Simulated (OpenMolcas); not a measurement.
# CH5BClN (SMILES CNBCl), step by step, part 2 of 3

OpenMolcas 26.06.

## (5) The energy along one coordinate at SC-NEVPT2(2,2)/ANO-R1 (sfX2C, RICD fitting, pt2 variant SC-NEVPT2) (run 4)

File step4.input:

```
>>> EXPORT MOLCAS_PRINT=2
>>> COPY $CurrDir/step2.RasOrb $Project.RasOrb
>>> ForEach K in (1, 2, 3, 4, 5, 6, 7, 8, 9)

&GATEWAY
 Coord=$CurrDir/point$K.xyz
 Basis=ANO-R1
 Group=NoSym
 RICD

&SEWARD

&RASSCF
 FileOrb=$Project.RasOrb
 Spin=1
 Nactel=2 0 0
 Inactive=19
 Ras2=2
 OrbListing=Nothing

&CASPT2
 SC-NEVPT2
 Frozen=8
>>> EndDo
```

Started as:

```console
$ export MOLCAS_MEM=1860
$ pymolcas step4.input > step4.log
```

The log of the run:

```text
--- Start Module: gateway ---

                                              &GATEWAY

                       available to each process: 1.9 GB of memory, 1 thread

++    Symmetry information:
      ---------------------

                    Character Table for C1

                             E
                    a        1  x, y, xy, Rz, z, xz, Ry, yz, Rx, I
--

++    Basis set information:
      ----------------------

      Basis set label: C.ANO-R...3S2P1D.

      Electronic valence basis set:
      ------------------
      Associated Effective Charge   6.000000 au
      Associated Actual Charge      6.000000 au
      Nuclear Model: Finite nucleus - Gaussian distribution
        Gaussian exponent, Xi/bohr**(-2):  6.80775E+08

      Shell  nPrim  nBasis  Cartesian Spherical Contaminant
         s      12       3        X
         p       7       2        X
         d       3       1                 X

      Basis set label: N.ANO-R...3S2P1D.

      Electronic valence basis set:
      ------------------
      Associated Effective Charge   7.000000 au
      Associated Actual Charge      7.000000 au
      Nuclear Model: Finite nucleus - Gaussian distribution
        Gaussian exponent, Xi/bohr**(-2):  6.28656E+08

      Shell  nPrim  nBasis  Cartesian Spherical Contaminant
         s      13       3        X
         p       8       2        X
         d       4       1                 X

      Basis set label: B.ANO-R...3S2P1D.

      Electronic valence basis set:
      ------------------
      Associated Effective Charge   5.000000 au
      Associated Actual Charge      5.000000 au
      Nuclear Model: Finite nucleus - Gaussian distribution
        Gaussian exponent, Xi/bohr**(-2):  7.11787E+08

      Shell  nPrim  nBasis  Cartesian Spherical Contaminant
         s      12       3        X
         p       7       2        X
         d       3       1                 X

      Basis set label: CL.ANO-R...4S3P1D.

      Electronic valence basis set:
      ------------------
      Associated Effective Charge  17.000000 au
      Associated Actual Charge     17.000000 au
      Nuclear Model: Finite nucleus - Gaussian distribution
        Gaussian exponent, Xi/bohr**(-2):  3.84638E+08

      Shell  nPrim  nBasis  Cartesian Spherical Contaminant
         s      17       4        X
         p      11       3        X
         d       7       1                 X

      Basis set label: H.ANO-R...2S1P.

      Electronic valence basis set:
      ------------------
      Associated Effective Charge   1.000000 au
      Associated Actual Charge      1.000000 au
      Nuclear Model: Finite nucleus - Gaussian distribution
        Gaussian exponent, Xi/bohr**(-2):  2.12482E+09

      Shell  nPrim  nBasis  Cartesian Spherical Contaminant
         s       7       2        X
         p       4       1        X
--

++    Molecular structure info:
      -------------------------

                    ************************************************
                    **** Cartesian Coordinates / bohr, angstrom ****
                    ************************************************

     Center  Label                x              y              z                     x              y              z
        1      C1               0.790384       0.777157      -1.676539              0.418253       0.411254      -0.887186
        2      N2              -0.770819      -0.427078      -0.211082             -0.407900      -0.226000      -0.111700
        3      B3              -0.493407      -0.784614       2.358756             -0.261100      -0.415200       1.248200
[... 5 lines of this table left out ...]
        9      H9               1.288037       0.026834       3.473695              0.681600       0.014200       1.838200

                    ***************************************
                    *    InterNuclear Distances / bohr    *
                    ***************************************

               1 C1            2 N2            3 B3            4 CL4           5 H5            6 H6
    1 C1       0.000000
    2 N2       2.456644        0.000000
    3 B3       4.513408        2.609379        0.000000
    4 CL4      7.519318        5.161085        3.346407        0.000000
[... 4 lines of this table left out ...]
    9 H9       5.228341        4.245292        2.252794        4.854184        6.652417        6.654048

               7 H7            8 H8            9 H9
    7 H7       0.000000
    8 H8       5.385828        0.000000
    9 H9       4.415245        5.921884        0.000000

                    *******************************************
                    *    InterNuclear Distances / angstrom    *
                    *******************************************

               1 C1            2 N2            3 B3            4 CL4           5 H5            6 H6
    1 C1       0.000000
    2 N2       1.300000        0.000000
    3 B3       2.388393        1.380824        0.000000
    4 CL4      3.979052        2.731129        1.770842        0.000000
[... 4 lines of this table left out ...]
    9 H9       2.766719        2.246512        1.192127        2.568724        3.520307        3.521171

               7 H7            8 H8            9 H9
    7 H7       0.000000
    8 H8       2.850057        0.000000
    9 H9       2.336447        3.133726        0.000000

[... 153 lines left out ...]
                                         RASSCF iterations: Energy and convergence statistics
[... 22 lines left out ...]
      conf/sym  11     Coeff  Weight
[... 24 lines left out ...]
      Final state energy(ies):
[... 88 lines left out ...]
      Spin density orbitals for root   1 are written to the SPDORB.1 file
[... 93 lines left out ...]
      Reference energy:        -581.0058581817
[... 16 lines left out ...]
      Total energy:            -581.5341996061
[... 324 lines left out ...]
      Convergence after 10 iterations
[... 16 lines left out ...]
      Natural orbitals and occupation numbers for root  1
[... 23 lines left out ...]
::    RASSCF root number  1 Total energy:   -581.02923903
[... 97 lines left out ...]
 ###    WARNING: User changed nr of frozen orbitals.                         ###
[... 84 lines left out ...]
      Total energy:            -581.5559917527
[... 15 lines left out ...]
      Reference weight:           0.84286
[... 321 lines left out ...]
      Note: transformation to natural orbitals
[... 12 lines left out ...]
      *                                                    Final results                                                     *
[... 20 lines left out ...]
      Von Neumann Entropy (Root   1) =  0.10402
[... 142 lines left out ...]
      Imaginary shift                            0.00
[... 40 lines left out ...]
      Reference weight:           0.84114
[... 27 lines left out ...]
::    SC-NEVPT2 Root  1     Total energy:   -581.54765742
[... 310 lines left out ...]
      printout of CI-coefficients larger than  0.05 for root  1
[... 12 lines left out ...]
++    Final optimization conditions:
[... 46 lines left out ...]
      Dipole Moment (debye):
[... 131 lines left out ...]
 Compute H0 matrices for state    1
[... 29 lines left out ...]
  FINAL SC-NEVPT2 RESULT:
[... 241 lines left out ...]
      Nuclear repulsion energy =  128.80997752
[... 90 lines left out ...]
      energy=    -580.942012
[... 15 lines left out ...]
      RASSCF energy for state  1                   -580.94201219
[... 97 lines left out ...]
      Natural orbitals for root   1 are written to the RASORB.1 file
[... 92 lines left out ...]
  FINAL PC-NEVPT2 RESULT:
[... 15 lines left out ...]
      Reference energy:        -580.9420121864
[... 308 lines left out ...]
                                         RASSCF iterations: Energy and convergence statistics
[... 22 lines left out ...]
      conf/sym  11     Coeff  Weight
[... 24 lines left out ...]
      Final state energy(ies):
[... 88 lines left out ...]
      Spin density orbitals for root   1 are written to the SPDORB.1 file
[... 93 lines left out ...]
      Reference energy:        -580.8966289064
[... 16 lines left out ...]
      Total energy:            -581.4092637109
[... 315 lines left out ...]
      Convergence after 11 iterations
[... 16 lines left out ...]
      Natural orbitals and occupation numbers for root  1
[... 23 lines left out ...]
::    RASSCF root number  1 Total energy:   -580.86963558
[... 96 lines left out ...]
 ###    WARNING: User changed nr of frozen orbitals.                         ###
[... 84 lines left out ...]
      Total energy:            -581.3743076988
[... 15 lines left out ...]
      Reference weight:           0.84233
[... 321 lines left out ...]
      Note: transformation to natural orbitals
[... 12 lines left out ...]
      *                                                    Final results                                                     *
[... 20 lines left out ...]
      Von Neumann Entropy (Root   1) =  0.96985
[... 141 lines left out ...]
      Imaginary shift                            0.00
[... 40 lines left out ...]
      Reference weight:           0.84391
[... 27 lines left out ...]
::    SC-NEVPT2 Root  1     Total energy:   -581.35920506
[... 310 lines left out ...]
      printout of CI-coefficients larger than  0.05 for root  1
[... 12 lines left out ...]
++    Final optimization conditions:
[... 46 lines left out ...]
      Dipole Moment (debye):
[... 11 lines left out ...]
      LoProp population analysis for root number:  1
      -----------------------------------------------

++    LoProp analysis:
      ----------------

++    Static properties:
      ------------------

      LoProp Charges per center

                   C1       N2       B3       CL4      H5       H6       H7       H8       H9
      Nuclear      6.0000   7.0000   5.0000  17.0000   1.0000   1.0000   1.0000   1.0000   1.0000
      Electronic  -6.7321  -7.3328  -5.0725 -17.0942  -0.7569  -0.7568  -0.7534  -0.6308  -0.8704

      Total       -0.7321  -0.3328  -0.0725  -0.0942   0.2431   0.2432   0.2466   0.3692   0.1296
--

      Natural Bond Order analysis for root number:  1

++    Natural Bond Order analysis
      ---------------------------
      Based on LoProp computed density
      -------------------------------------------------------------------------------------
      Atom A       Atom B       Bond Order
        B3           H9             0.836
      -------------------------------------------------------------------------------------
      NBO located      1.672 electrons involved in    1 bonds.
      NBO located      0.997 non-bonded electrons on atom C1
      NBO located      0.997 non-bonded electrons on atom N2
      NBO located      0.987 non-bonded electrons on atom B3
      NBO located      0.999 non-bonded electrons on atom CL4
      NBO located      1.000 non-bonded electrons on atom CL4
      NBO located      1.000 non-bonded electrons on atom CL4
      NBO located      1.000 non-bonded electrons on atom CL4
      NBO located      1.000 non-bonded electrons on atom CL4
      The remaining   13.164 electrons are to be considered as diffuse
--

--

      Average orbitals are written to the RASORB file
      Natural orbitals for root   1 are written to the RASORB.1 file
      Spin density orbitals for root   1 are written to the SPDORB.1 file

--- Stop Module: rasscf /rc=_RC_ALL_IS_WELL_ ---
--- Module rasscf spent 3 seconds ---

--- Start Module: caspt2 ---

                                              &CASPT2

                       available to each process: 1.9 GB of memory, 1 thread

 ###############################################################################
 ###    WARNING: User changed nr of frozen orbitals.                         ###
 ###############################################################################

++    Wave function specifications:
      -----------------------------

      Number of closed shell electrons          22
      Number of electrons in active shells       2
      Max number of holes in RAS1 space          0
      Max number of electrons in RAS3 space      0
      Number of inactive orbitals               11
      Number of active orbitals                  2
      Number of secondary orbitals              64
      Spin quantum number                      0.0
      State symmetry                             1
      Number of CSFs                             3
      Number of CASSCF root(s) available         1
      NEVPT2 state passed to geometry opt.       1
      A file JOBMIX will be created
      This is a CASSCF or RASSCF reference function
--

++    Orbital specifications:
      -----------------------

      Symmetry species                           1
                                                 a
      Frozen orbitals                            8
      Inactive orbitals                         11
      Active orbitals                            2
      Secondary orbitals                        64
      Deleted orbitals                           0
      Number of basis functions                 85
--

++    NEVPT2 specifications:
      ----------------------

      Type of calculation                        SS-NEVPT2
      Internal contraction for energies          partially and strongly contracted
                                                 (PC-NEVPT2 and SC-NEVPT2)
      Denominator threshold for SC-NEVPT2        1.00E-09
      Fock operator                              state-specific
      0th-order Hamiltonian                      DYALL
      IPEA shift                                 0.00
      Real shift                                 0.00
      Imaginary shift                            0.00
      The input orbitals will be transformed to quasi-canonical
--

--------------------------------------------------------------------------------
 Estimated memory requirements:
  POLY3 :                   250070
  RHS:                      548276
  SIGMA :                   524560
  PRPCTL:                        0
 Available workspace:    232485612

++ NEVPT2 computation for group   1

********************************************************************************
 Multi-State initialization phase begins for group   1
--------------------------------------------------------------------------------
********************************************************************************
 Compute H0 matrices for state    1
--------------------------------------------------------------------------------
--------------------------------------------------------------------------------
 H0 matrices have been computed.

********************************************************************************
  NEVPT2 EQUATION SOLUTION
--------------------------------------------------------------------------------

  Total nr of NEVPT2 parameters:
   Before reduction:      368501
   After  reduction:      358872

 Variance of |WF0>:       1.5319982543
-----------------------------------------------------------------------------------------------------------------------------

  FINAL PC-NEVPT2 RESULT:

      Reference energy:        -580.8573172814
      E2 (Non-variational):      -0.4983426404
      E2 (Variational):          -0.4983426404
      Total energy:            -581.3556599219
      Residual norm:              0.0000000000
      Reference weight:           0.84443

      Contributions to the PC-NEVPT2 correlation energy
      Active & Virtual Only:         -0.0000179657
      One Inactive Excited:          -0.0783248022
      Two Inactive Excited:          -0.4199998725

  FINAL SC-NEVPT2 RESULT:

      Reference energy:        -580.8573172814
      E2 (Non-variational):      -0.4983209668
      E2 (Variational):          -0.4983209668
      Total energy:            -581.3556382482
      Residual norm:              0.0000000000
      Reference weight:           0.84448

      Contributions to the SC-NEVPT2 correlation energy
      Active & Virtual only:         -0.0000179879
      One Inactive Excited:          -0.0783032885
      Two Inactive Excited:          -0.4199996904

   (Skip denominator check etc. with SC-NEVPT2 wavefunction)

   (Skipping property calculation,
    use PROP keyword to activate)
--

  Total SC-NEVPT2 energies:
::    SC-NEVPT2 Root  1     Total energy:   -581.35563825

  A NEW JOBIPH FILE NAMED 'JOBMIX' IS PREPARED.
********************************************************************************
--- Stop Module: caspt2 /rc=_RC_ALL_IS_WELL_ ---

>>> END FOREACH

.##################.
.# Happy landing! #.
.##################.

    Timing: Wall=87.54 User=73.91 System=7.60
```

Run time: 88 s. Hardware: 1 thread of AMD EPYC 7R43 (Zen 3), shared host; peak memory 0.086 GiB.

The scan, from its lowest point:

```tsv
N2–C1 (Å)	energy (kJ/mol)
1.300	56.9
1.445	0.0
1.589	21.6
1.806	110.9
2.095	247.6
2.456	385.0
2.889	477.3
3.467	516.4
4.334	525.7
```

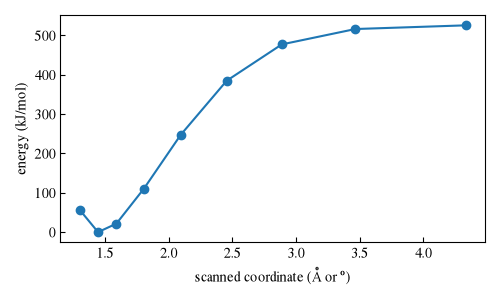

Energy along the scan.

(Part 2 of 3 ends here.)
